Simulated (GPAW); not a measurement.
## one Pb atom in a Mo chain: current against bias, fitted and tested on a withheld row

System: one Pb atom in a Mo chain, 14 Mo and 1 Pb in the cell. Cell as run: a = 9.000, b = 9.000, c = 34.369 Å, angles 90.0, 90.0, 90.0°, 15 atoms. From the study “Segments of Pb in a Mo chain: a series of junctions”.

Method: GPAW LCAO, PAW setups; Landauer transmission from Green's functions with principal layers (ASE), zero bias; GPAW LCAO, PAW setups; Landauer transmission from Green's functions with principal layers (ASE), zero bias (GPAW 26.7.0). Settings shared by all rows: foreign atoms 1, szp(dzp) basis, PBE, grid spacing 0.2 Å, smearing width 0.1 eV, energies (-3, 3, 0.075) eV, broadening 0.0001 eV, 10 k-points along the leads, period 11.25 Å, temperature 77 K. The geometry was built from estimated bond lengths and not relaxed, so the numbers describe this model structure. The run had no spin polarisation, so a magnetic state, which chains and small molecules with open shells often have, wasn't tested. Spin-orbit coupling is left out, which matters for the heavy atoms here. The currents use the zero-bias T(E) throughout, which holds only while the bias is small against the distance to the nearest feature.

Current through one cell, from the zero-bias transmission. not self-consistent under bias; the bias window is split evenly.

Results; the value marked ? is withheld:

| bias (V) | current (μA) |
| --- | --- |
| 0.1 | 20.5 |
| 0.2 | 41.0 |
| 0.5 | 101.7 |
| 1 | ? |
| 1.5 | 284.3 |
| 2 | 360.9 |

Q: What current should the row at bias = 1 V hold? Fit a suitable law to the other rows.

**Law.** With a transmission fixed at zero bias and a window split evenly, the current is odd in the bias: the first term is the conductance and the next ones follow the change of the transmission across the window. In symbols, I = c1 V + c3 V³ + c5 V⁵, with current in μA.

**Fit.** Least squares on 5 rows gives c1 = 205.368, c3 = -8.076 and c5 = 0.46163.

```csv
bias (V),computed,fit,computed − fit
0.1,20.5,20.53,-0.03
0.2,41.0,41.01,-0.01
0.5,101.7,101.69,0.01
1.5,284.3,284.30,0.00
2,360.9,360.90,0.00
```

In this fit the linear term is a conductance of 2.65 G₀ (G₀ = 77.48 μS).

**Prediction.** At bias = 1 V the law predicts 197.75 μA. The computed value is 197.6 μA, 0.15 below the prediction (0.1 % of it). The row lies between fitted rows, so this is an interpolation. The miss is 11 times the rms residual of the fit, 0.01.

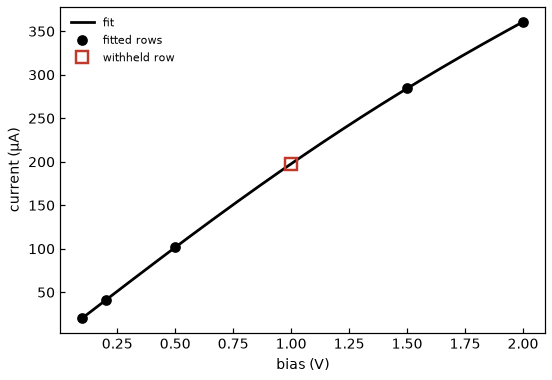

The rows, the fitted law and the withheld row.

Measured cost: 4.5 min on 1 thread of AMD EPYC 7R43 (Zen 3), shared host (GPAW, transmission, PBE, LCAO, Mo14Pb, 15 atoms, k-mesh 1×1×3, basis szp(dzp), transverse mesh 1×1).

[Logs are printed without paths, hosts, clocks, repeated set-up lines and the standing remarks that a program may print on its own settings, such as how far it seeks lower states.]

[Hosts, paths, dates, database ids (printed as entryN), source tags and the programs' standing remarks are cut or masked in the printed files.]
